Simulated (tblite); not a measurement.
Run report: C7H13F, geometry relaxation (part 1 of 4)

System: C7H13F.
Method: GFN2-xTB geometry optimisation, gas phase (tblite 0.8.0).

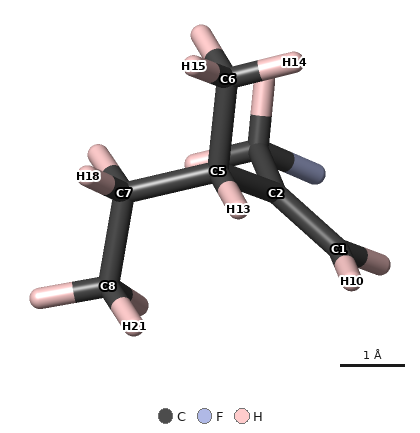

The starting structure (stick view, seen at a tilt; atoms are numbered from 1 in the order of the input).

**The input**
```
{"job": {"kind": "relax", "xc": "GFN2-xTB", "basis": "xTB"}, "charge": 0, "multiplicity": 1}
C     -1.206100     0.256700    -1.955100
C     -0.913700     0.185400    -0.655800
C     -1.886500    -0.356400     0.367200
F     -3.072000    -0.710200    -0.231800
C      0.454100     0.631300    -0.130800
C      0.316900     1.833300     0.802900
C      1.269300    -0.484100     0.537900
C      1.558700    -1.665500    -0.370600
H     -2.180000    -0.063600    -2.324600
H     -0.516300     0.640500    -2.683600
H     -1.503900    -1.241500     0.864400
H     -2.139100     0.401300     1.116600
H      1.043700     0.982500    -0.985700
H     -0.259700     2.635400     0.340700
H      1.306200     2.250900     1.049600
H     -0.163600     1.560300     1.761600
H      0.759400    -0.840800     1.447500
H      2.228800    -0.081300     0.874600
H      0.632100    -2.187600    -0.651900
H      2.204000    -2.390600     0.140700
H      2.058900    -1.339200    -1.283300
```

The first line tells a small driver script what to run in tblite; the rest is the geometry in Å.

Run on 1 CPU thread, shared host.

Launched with:
```bash
OMP_NUM_THREADS=1 python <driver script> task.json out
```

**Log**
```
step      E/eV     max force
  0    -716.37077    0.793
  1    -716.40259    0.408
  2    -716.40891    0.330
  3    -716.41353    0.149
  4    -716.41673    0.105
  5    -716.41923    0.109
  6    -716.42071    0.113
  7    -716.42214    0.088
  8    -716.42305    0.060
  9    -716.42363    0.045
 10    -716.42407    0.049
 11    -716.42460    0.053
 12    -716.42520    0.054
 13    -716.42581    0.050
 14    -716.42633    0.052
 15    -716.42678    0.063
 16    -716.42716    0.050
 17    -716.42743    0.036
 18    -716.42762    0.030
 19    -716.42780    0.031
 20    -716.42800    0.039
 21    -716.42827    0.040
 22    -716.42858    0.039
 23    -716.42888    0.042
 24    -716.42914    0.050
 25    -716.42934    0.040
 26    -716.42946    0.022
 27    -716.42955    0.020
 28    -716.42962    0.025
 29    -716.42972    0.026
 30    -716.42983    0.022
 31    -716.42992    0.020
 32    -716.43001    0.022
 33    -716.43009    0.029
 34    -716.43018    0.030
 35    -716.43027    0.023
 36    -716.43036    0.019
 37    -716.43044    0.024
 38    -716.43052    0.026
 39    -716.43058    0.017
 40    -716.43062    0.016
 41    -716.43065    0.016
 42    -716.43069    0.018
 43    -716.43073    0.016
 44    -716.43077    0.013
 45    -716.43079    0.010
 46    -716.43081    0.013
 47    -716.43083    0.011
 48    -716.43084    0.006
```

**Trajectory as extended XYZ (Å, eV, eV/Å), 39 of the 49 frames kept, from step=0 to step=48**
```
21
Properties=species:S:1:pos:R:3:forces:R:3 step=0 energy=-716.37077
C    -1.2061    0.2567   -1.9551   -0.4340  -0.2070   0.6310
C    -0.9137    0.1854   -0.6558    0.5850  -0.0110  -0.3020
C    -1.8865   -0.3564    0.3672   -0.0400   0.4390  -0.5050
F    -3.0720   -0.7102   -0.2318   -0.0120  -0.0800   0.1080
C     0.4541    0.6313   -0.1308   -0.1710   0.0840  -0.1660
C     0.3169    1.8333    0.8029    0.0590   0.2260   0.7440
C     1.2693   -0.4841    0.5379   -0.1290  -0.1670   0.4980
C     1.5587   -1.6655   -0.3706   -0.2150  -0.4570  -0.1620
H    -2.1800   -0.0636   -2.3246    0.3820   0.1410   0.1080
H    -0.5163    0.6405   -2.6836    0.0490  -0.0050   0.0340
H    -1.5039   -1.2415    0.8644    0.1290  -0.2760   0.0830
H    -2.1391    0.4013    1.1166    0.0320   0.0520   0.0140
H     1.0437    0.9825   -0.9857   -0.1280  -0.1120  -0.1260
H    -0.2597    2.6354    0.3407   -0.0270  -0.1690   0.0020
H     1.3062    2.2509    1.0496   -0.3090  -0.2430  -0.1240
H    -0.1636    1.5603    1.7616    0.1940   0.0940  -0.5110
H     0.7594   -0.8408    1.4475    0.0140   0.1040  -0.2440
H     2.2288   -0.0813    0.8746   -0.0690   0.1860  -0.0740
H     0.6321   -2.1876   -0.6519    0.2960   0.2260   0.0360
H     2.2040   -2.3906    0.1407   -0.1440   0.2150  -0.1410
H     2.0589   -1.3392   -1.2833   -0.0610  -0.0420   0.0970
21
Properties=species:S:1:pos:R:3:forces:R:3 step=1 energy=-716.40259
C    -1.2123    0.2537   -1.9461    0.0530   0.0780  -0.1530
C    -0.9053    0.1853   -0.6601    0.3090  -0.0800   0.2540
C    -1.8871   -0.3501    0.3600    0.1520   0.0750  -0.1620
F    -3.0722   -0.7114   -0.2302   -0.0160  -0.0420   0.0470
C     0.4517    0.6325   -0.1332    0.0300   0.0850   0.1000
C     0.3177    1.8366    0.8135   -0.0340   0.0720   0.0400
C     1.2674   -0.4865    0.5450   -0.0290  -0.0730  -0.0170
C     1.5556   -1.6721   -0.3729   -0.0380  -0.0100   0.0200
H    -2.1745   -0.0616   -2.3231    0.1170   0.0440   0.0730
H    -0.5156    0.6404   -2.6831   -0.1580  -0.1200   0.2300
H    -1.5020   -1.2455    0.8656    0.0160   0.0270  -0.0830
H    -2.1387    0.4021    1.1168    0.0430   0.0530  -0.0400
H     1.0419    0.9809   -0.9875   -0.0920  -0.0830  -0.1090
H    -0.2601    2.6330    0.3407   -0.0130  -0.1470   0.0520
H     1.3017    2.2475    1.0479   -0.0720  -0.1290  -0.0340
H    -0.1609    1.5617    1.7543    0.0210  -0.0010  -0.1220
H     0.7596   -0.8393    1.4441   -0.1090   0.0120  -0.0020
H     2.2278   -0.0786    0.8736   -0.0820   0.1450  -0.0580
H     0.6364   -2.1844   -0.6514    0.0280   0.0580  -0.0420
H     2.2020   -2.3875    0.1387   -0.0620   0.0760  -0.0780
H     2.0580   -1.3398   -1.2819   -0.0650  -0.0380   0.0840
21
Properties=species:S:1:pos:R:3:forces:R:3 step=3 energy=-716.41353
C    -1.2100    0.2555   -1.9423    0.0230  -0.0030   0.0490
C    -0.8937    0.1823   -0.6576    0.0030  -0.0340   0.0940
C    -1.8814   -0.3465    0.3537    0.0370  -0.0430   0.0690
F    -3.0721   -0.7130   -0.2280    0.0770   0.0150   0.0130
C     0.4536    0.6358   -0.1295    0.0860  -0.0370  -0.0070
C     0.3168    1.8390    0.8159    0.0080  -0.0990  -0.1110
C     1.2661   -0.4889    0.5457   -0.0150   0.0730  -0.0060
C     1.5534   -1.6728   -0.3725   -0.0320   0.0940   0.0280
H    -2.1694   -0.0596   -2.3197    0.0380   0.0110   0.0840
H    -0.5203    0.6363   -2.6752    0.0480   0.0010   0.0110
H    -1.5011   -1.2446    0.8619    0.0160   0.0640  -0.0840
H    -2.1364    0.4042    1.1145    0.0750   0.0180  -0.0960
H     1.0375    0.9770   -0.9923   -0.0510  -0.0480  -0.0420
H    -0.2614    2.6271    0.3425   -0.0820   0.0010  -0.0170
H     1.2988    2.2417    1.0464    0.0700  -0.0210   0.0180
H    -0.1602    1.5615    1.7491   -0.0630  -0.0470   0.0700
H     0.7548   -0.8386    1.4435   -0.0860   0.0030   0.0120
H     2.2239   -0.0720    0.8709   -0.0640   0.0780  -0.0260
H     0.6375   -2.1817   -0.6533   -0.0800  -0.0070  -0.0540
H     2.1994   -2.3844    0.1354    0.0070  -0.0270   0.0010
H     2.0552   -1.3414   -1.2785   -0.0180   0.0090  -0.0050
21
Properties=species:S:1:pos:R:3:forces:R:3 step=4 energy=-716.41673
C    -1.2085    0.2560   -1.9389    0.0240  -0.0140   0.0280
C    -0.8896    0.1806   -0.6557   -0.0460  -0.0110   0.0740
C    -1.8786   -0.3462    0.3530   -0.0090  -0.0260   0.0660
F    -3.0704   -0.7133   -0.2270    0.0800   0.0230  -0.0050
C     0.4563    0.6362   -0.1283    0.0080  -0.0770  -0.0710
C     0.3167    1.8377    0.8144    0.0100  -0.0700  -0.0270
C     1.2653   -0.4882    0.5459   -0.0250   0.0600   0.0420
C     1.5519   -1.6710   -0.3717   -0.0380   0.0300   0.0120
H    -2.1668   -0.0587   -2.3168    0.0040  -0.0020   0.0840
H    -0.5209    0.6349   -2.6722    0.0900   0.0260  -0.0270
H    -1.5004   -1.2429    0.8588    0.0460   0.0000  -0.0280
H    -2.1340    0.4053    1.1116    0.0720   0.0300  -0.0680
H     1.0348    0.9746   -0.9949   -0.0110  -0.0290  -0.0380
H    -0.2636    2.6250    0.3428   -0.0700   0.0100  -0.0280
H     1.2993    2.2392    1.0463    0.0540  -0.0040   0.0170
H    -0.1613    1.5604    1.7488   -0.0400  -0.0440   0.0380
H     0.7512   -0.8383    1.4435   -0.0520   0.0210  -0.0140
H     2.2211   -0.0680    0.8694   -0.0280   0.0570   0.0030
H     0.6362   -2.1809   -0.6552   -0.0610   0.0090  -0.0330
H     2.1986   -2.3838    0.1342   -0.0050  -0.0220   0.0080
H     2.0539   -1.3417   -1.2773   -0.0030   0.0320  -0.0310
21
Properties=species:S:1:pos:R:3:forces:R:3 step=5 energy=-716.41923
C    -1.2063    0.2563   -1.9350    0.0100  -0.0190  -0.0290
C    -0.8867    0.1788   -0.6529   -0.0550   0.0090   0.0280
C    -1.8762   -0.3462    0.3533   -0.0200  -0.0120   0.0370
F    -3.0673   -0.7131   -0.2262    0.0500   0.0190  -0.0240
C     0.4584    0.6351   -0.1286   -0.0600  -0.0550  -0.0730
C     0.3168    1.8356    0.8131    0.0000  -0.0130   0.0280
C     1.2640   -0.4867    0.5469   -0.0160   0.0110   0.0360
C     1.5497   -1.6692   -0.3708   -0.0220  -0.0190  -0.0120
H    -2.1646   -0.0580   -2.3125   -0.0080  -0.0050   0.0780
H    -0.5197    0.6340   -2.6698    0.0970   0.0310  -0.0270
H    -1.4987   -1.2417    0.8557    0.0690  -0.0610   0.0340
H    -2.1304    0.4071    1.1078    0.0560   0.0520  -0.0130
H     1.0322    0.9718   -0.9982    0.0200  -0.0170  -0.0340
H    -0.2668    2.6230    0.3426   -0.0300  -0.0140  -0.0170
H     1.3004    2.2368    1.0464    0.0100  -0.0010   0.0070
H    -0.1628    1.5586    1.7488   -0.0090  -0.0400  -0.0070
H     0.7470   -0.8375    1.4432   -0.0270   0.0350  -0.0180
H     2.2181   -0.0631    0.8681    0.0010   0.0340   0.0320
H     0.6340   -2.1799   -0.6575   -0.0340   0.0300  -0.0080
H     2.1976   -2.3836    0.1332   -0.0270  -0.0080   0.0070
H     2.0525   -1.3414   -1.2769   -0.0050   0.0430  -0.0240
21
Properties=species:S:1:pos:R:3:forces:R:3 step=6 energy=-716.42071
C    -1.2045    0.2562   -1.9331    0.0120  -0.0130  -0.0550
C    -0.8860    0.1779   -0.6510   -0.0410   0.0160  -0.0220
C    -1.8749   -0.3464    0.3541   -0.0050  -0.0100   0.0180
F    -3.0647   -0.7127   -0.2262    0.0170   0.0100  -0.0280
C     0.4588    0.6337   -0.1298   -0.0630  -0.0090  -0.0420
C     0.3167    1.8342    0.8125   -0.0080   0.0100   0.0350
C     1.2631   -0.4857    0.5479   -0.0050  -0.0170   0.0090
C     1.5482   -1.6683   -0.3705   -0.0070  -0.0300  -0.0230
H    -2.1634   -0.0576   -2.3085   -0.0170  -0.0060   0.0590
H    -0.5175    0.6340   -2.6687    0.0750   0.0200  -0.0070
H    -1.4965   -1.2420    0.8544    0.0660  -0.0710   0.0590
H    -2.1272    0.4092    1.1053    0.0410   0.0550   0.0230
H     1.0310    0.9697   -1.0008    0.0240  -0.0160  -0.0200
H    -0.2692    2.6214    0.3422   -0.0010  -0.0300  -0.0050
H     1.3012    2.2352    1.0466   -0.0240  -0.0030  -0.0010
H    -0.1640    1.5568    1.7486    0.0110  -0.0360  -0.0320
H     0.7438   -0.8364    1.4427   -0.0140   0.0370  -0.0110
H     2.2162   -0.0595    0.8679    0.0050   0.0140   0.0430
H     0.6320   -2.1787   -0.6590   -0.0160   0.0410   0.0070
H     2.1964   -2.3835    0.1327   -0.0390  -0.0020   0.0030
H     2.0515   -1.3405   -1.2769   -0.0130   0.0410  -0.0090
21
Properties=species:S:1:pos:R:3:forces:R:3 step=8 energy=-716.42305
C    -1.2009    0.2555   -1.9330    0.0030  -0.0040  -0.0390
C    -0.8865    0.1772   -0.6501    0.0220   0.0070  -0.0550
C    -1.8723   -0.3479    0.3567    0.0330  -0.0030  -0.0100
F    -3.0600   -0.7117   -0.2274   -0.0140  -0.0090   0.0070
C     0.4572    0.6319   -0.1328    0.0080   0.0400   0.0190
C     0.3161    1.8320    0.8121   -0.0140   0.0040  -0.0080
C     1.2615   -0.4848    0.5489    0.0010  -0.0120  -0.0290
C     1.5456   -1.6676   -0.3709    0.0050   0.0060  -0.0110
H    -2.1626   -0.0573   -2.2996   -0.0200  -0.0040  -0.0130
H    -0.5104    0.6346   -2.6668    0.0120  -0.0080   0.0190
H    -1.4899   -1.2453    0.8552    0.0150  -0.0040   0.0450
H    -2.1200    0.4150    1.1028    0.0190  -0.0010   0.0370
H     1.0300    0.9655   -1.0056    0.0100  -0.0100   0.0140
H    -0.2729    2.6173    0.3416    0.0200  -0.0210   0.0090
H     1.3011    2.2325    1.0468   -0.0480  -0.0010  -0.0090
H    -0.1652    1.5517    1.7470    0.0200  -0.0320  -0.0310
H     0.7380   -0.8328    1.4419    0.0030   0.0240   0.0000
H     2.2131   -0.0535    0.8699   -0.0150  -0.0280   0.0340
H     0.6278   -2.1746   -0.6611   -0.0040   0.0400   0.0130
H     2.1925   -2.3839    0.1321   -0.0380  -0.0080  -0.0050
H     2.0491   -1.3369   -1.2770   -0.0160   0.0240   0.0120
21
Properties=species:S:1:pos:R:3:forces:R:3 step=9 energy=-716.42363
C    -1.2001    0.2551   -1.9343   -0.0040  -0.0040  -0.0120
C    -0.8866    0.1774   -0.6512    0.0310  -0.0050  -0.0290
C    -1.8712   -0.3484    0.3573    0.0330   0.0030  -0.0130
F    -3.0591   -0.7116   -0.2276   -0.0010  -0.0100   0.0290
C     0.4568    0.6322   -0.1334    0.0280   0.0200   0.0130
C     0.3156    1.8315    0.8119   -0.0100  -0.0090  -0.0200
C     1.2611   -0.4848    0.5485   -0.0030   0.0060  -0.0160
C     1.5450   -1.6674   -0.3714   -0.0020   0.0220   0.0020
H    -2.1631   -0.0574   -2.2976   -0.0130  -0.0020  -0.0360
H    -0.5079    0.6348   -2.6662   -0.0040  -0.0120   0.0100
H    -1.4877   -1.2464    0.8568   -0.0040   0.0300   0.0220
H    -2.1177    0.4165    1.1032    0.0190  -0.0300   0.0180
H     1.0302    0.9643   -1.0063    0.0100   0.0000   0.0160
H    -0.2733    2.6159    0.3416    0.0060  -0.0020   0.0040
H     1.3000    2.2320    1.0467   -0.0300   0.0060  -0.0050
H    -0.1651    1.5495    1.7460    0.0100  -0.0320  -0.0130
H     0.7368   -0.8312    1.4416    0.0030   0.0150  -0.0010
H     2.2121   -0.0529    0.8715   -0.0180  -0.0340   0.0240
H     0.6266   -2.1726   -0.6612   -0.0110   0.0310   0.0060
H     2.1906   -2.3843    0.1319   -0.0290  -0.0120  -0.0070
H     2.0481   -1.3352   -1.2770   -0.0100   0.0170   0.0080
21
Properties=species:S:1:pos:R:3:forces:R:3 step=10 energy=-716.42407
C    -1.1998    0.2548   -1.9356   -0.0090  -0.0050   0.0090
C    -0.8861    0.1774   -0.6524    0.0260  -0.0150  -0.0010
C    -1.8698   -0.3487    0.3575    0.0240   0.0070  -0.0090
F    -3.0585   -0.7117   -0.2272    0.0140  -0.0080   0.0410
C     0.4569    0.6327   -0.1337    0.0300  -0.0050  -0.0030
C     0.3151    1.8310    0.8115   -0.0060  -0.0150  -0.0210
C     1.2608   -0.4847    0.5481   -0.0050   0.0170   0.0050
C     1.5446   -1.6669   -0.3717   -0.0110   0.0270   0.0090
H    -2.1637   -0.0576   -2.2970   -0.0010   0.0000  -0.0450
H    -0.5062    0.6347   -2.6657   -0.0120  -0.0120  -0.0030
H    -1.4863   -1.2467    0.8584   -0.0120   0.0470   0.0040
H    -2.1158    0.4169    1.1039    0.0200  -0.0430   0.0010
H     1.0306    0.9635   -1.0065    0.0160   0.0100   0.0090
H    -0.2735    2.6150    0.3416   -0.0100   0.0130  -0.0020
H     1.2986    2.2319    1.0465   -0.0090   0.0130  -0.0010
H    -0.1647    1.5474    1.7449   -0.0010  -0.0300   0.0010
H     0.7360   -0.8298    1.4414   -0.0020   0.0050  -0.0010
H     2.2111   -0.0532    0.8731   -0.0100  -0.0300   0.0160
H     0.6256   -2.1705   -0.6612   -0.0180   0.0240  -0.0020
H     2.1886   -2.3848    0.1316   -0.0210  -0.0130  -0.0090
H     2.0473   -1.3337   -1.2768   -0.0030   0.0110   0.0020
21
Properties=species:S:1:pos:R:3:forces:R:3 step=11 energy=-716.42460
C    -1.1995    0.2542   -1.9368   -0.0110  -0.0050   0.0240
C    -0.8849    0.1771   -0.6539    0.0100  -0.0220   0.0240
C    -1.8677   -0.3488    0.3574    0.0100   0.0090  -0.0010
F    -3.0574   -0.7121   -0.2259    0.0260  -0.0050   0.0460
C     0.4575    0.6332   -0.1342    0.0220  -0.0260  -0.0230
C     0.3143    1.8302    0.8108   -0.0020  -0.0120  -0.0130
C     1.2603   -0.4843    0.5478   -0.0040   0.0190   0.0270
C     1.5438   -1.6659   -0.3719   -0.0180   0.0210   0.0110
H    -2.1643   -0.0577   -2.2971    0.0150   0.0040  -0.0480
H    -0.5044    0.6344   -2.6651   -0.0190  -0.0120  -0.0180
H    -1.4847   -1.2461    0.8604   -0.0090   0.0470  -0.0110
H    -2.1130    0.4166    1.1047    0.0190  -0.0410  -0.0110
H     1.0315    0.9628   -1.0066    0.0250   0.0220  -0.0030
H    -0.2740    2.6140    0.3416   -0.0270   0.0230  -0.0070
H     1.2967    2.2319    1.0463    0.0120   0.0190   0.0040
H    -0.1643    1.5443    1.7436   -0.0110  -0.0250   0.0110
H     0.7351   -0.8281    1.4410   -0.0120  -0.0060   0.0020
H     2.2098   -0.0541    0.8753    0.0070  -0.0190   0.0100
H     0.6240   -2.1676   -0.6611   -0.0250   0.0170  -0.0110
H     2.1859   -2.3856    0.1311   -0.0130  -0.0100  -0.0100
H     2.0463   -1.3317   -1.2766    0.0040   0.0050  -0.0020
21
Properties=species:S:1:pos:R:3:forces:R:3 step=13 energy=-716.42581
C    -1.1989    0.2527   -1.9384   -0.0010  -0.0040   0.0160
C    -0.8813    0.1749   -0.6563   -0.0180  -0.0150   0.0280
C    -1.8616   -0.3486    0.3573   -0.0150   0.0000   0.0200
F    -3.0533   -0.7132   -0.2201    0.0130  -0.0050   0.0230
C     0.4601    0.6332   -0.1367   -0.0030  -0.0200  -0.0280
C     0.3123    1.8280    0.8084    0.0040   0.0120   0.0110
C     1.2589   -0.4827    0.5487    0.0080  -0.0020   0.0420
C     1.5407   -1.6624   -0.3720   -0.0220  -0.0100   0.0020
H    -2.1644   -0.0576   -2.2998    0.0360   0.0060  -0.0340
H    -0.5014    0.6326   -2.6644   -0.0280  -0.0100  -0.0360
H    -1.4807   -1.2426    0.8646    0.0230  -0.0060  -0.0150
H    -2.1048    0.4144    1.1061    0.0080   0.0110  -0.0050
H     1.0352    0.9620   -1.0078    0.0360   0.0290  -0.0190
H    -0.2769    2.6124    0.3414   -0.0380   0.0110  -0.0010
H     1.2927    2.2328    1.0459    0.0250   0.0180   0.0060
H    -0.1641    1.5350    1.7406   -0.0170   0.0000   0.0040
H     0.7312   -0.8241    1.4406   -0.0300  -0.0240   0.0130
H     2.2073   -0.0566    0.8814    0.0420   0.0060   0.0040
H     0.6184   -2.1589   -0.6620   -0.0280   0.0090  -0.0230
H     2.1780   -2.3878    0.1290   -0.0030   0.0010  -0.0120
H     2.0438   -1.3264   -1.2757    0.0080  -0.0070   0.0040
21
Properties=species:S:1:pos:R:3:forces:R:3 step=14 energy=-716.42633
C    -1.1986    0.2519   -1.9385    0.0070  -0.0020   0.0000
C    -0.8799    0.1735   -0.6568   -0.0160   0.0000   0.0090
C    -1.8590   -0.3486    0.3577   -0.0140  -0.0070   0.0250
F    -3.0511   -0.7140   -0.2168   -0.0060  -0.0080   0.0060
C     0.4614    0.6328   -0.1383   -0.0040   0.0040  -0.0080
C     0.3115    1.8272    0.8075    0.0040   0.0210   0.0130
C     1.2585   -0.4820    0.5500    0.0120  -0.0120   0.0260
C     1.5386   -1.6610   -0.3719   -0.0160  -0.0190  -0.0030
H    -2.1635   -0.0574   -2.3020    0.0300   0.0020  -0.0220
H    -0.5009    0.6314   -2.6648   -0.0260  -0.0090  -0.0330
H    -1.4784   -1.2410    0.8661    0.0380  -0.0350  -0.0060
H    -2.1008    0.4135    1.1065    0.0000   0.0390   0.0080
H     1.0377    0.9624   -1.0088    0.0260   0.0200  -0.0110
H    -0.2793    2.6119    0.3413   -0.0290  -0.0050   0.0090
H     1.2915    2.2336    1.0458    0.0120   0.0130   0.0030
H    -0.1644    1.5308    1.7393   -0.0110   0.0140  -0.0080
H     0.7285   -0.8230    1.4408   -0.0270  -0.0230   0.0130
H     2.2070   -0.0575    0.8842    0.0400   0.0090   0.0020
H     0.6151   -2.1547   -0.6630   -0.0220   0.0090  -0.0230
H     2.1742   -2.3888    0.1277   -0.0030   0.0010  -0.0110
H     2.0427   -1.3242   -1.2752    0.0050  -0.0110   0.0110
```

The GFN2-xTB geometry optimisation behind this (21 atoms in its input) took 0.24 s on one thread of Arm Neoverse V2, with a peak memory of 0.18 GiB. The machine was shared, so the time is rough.
